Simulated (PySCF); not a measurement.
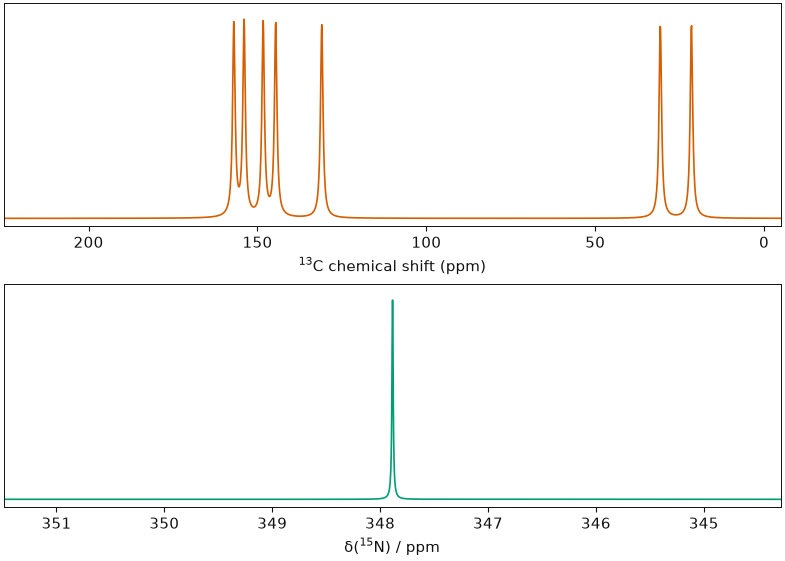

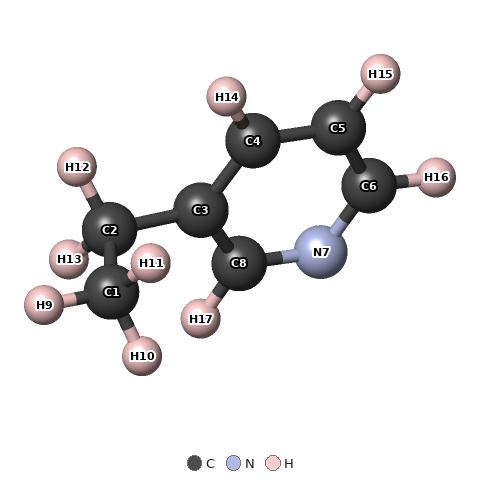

Spectrum and numbered structure of C₇H₉N, SMILES CCc1cccnc1. GIAO shifts, PBE0/pcSseg-1 (IEF-PCM dimethylsulfoxide), PySCF 2.14.0, at a PBE0-D3(BJ)/def2-SVP geometry (no frequency check), against TMS for ¹³C and NH₃ for ¹⁵N computed at the same level (¹⁵N: a single molecule, while the usual scales start at liquid NH₃ or nitromethane; multiply bonded nitrogen can come out tens of ppm too deshielded). fully decoupled, line heights follow the number of nuclei, widths are arbitrary (no quadrupolar broadening); values of one conformer, averaged over methyl-type rotors and exact or near symmetry; other conformers aren't averaged in.

Assign the ¹³C signals to the numbered atoms.

```tsv
δ (ppm)	nuclei	atoms
157.0	1	C8
154.0	1	C6
148.3	1	C3
144.6	1	C4
131.0	1	C5
30.7	1	C2
21.5	1	C1
```

Where does the ¹⁵N line lie?

At 347.9 ppm (N7).

The PBE0/pcSseg-1 NMR shielding run behind this (17 atoms in its input) took 17 s of wall time on one thread of Intel Xeon 6975P-C, with a peak memory of 0.93 GiB. The host was shared, so the time is rough.
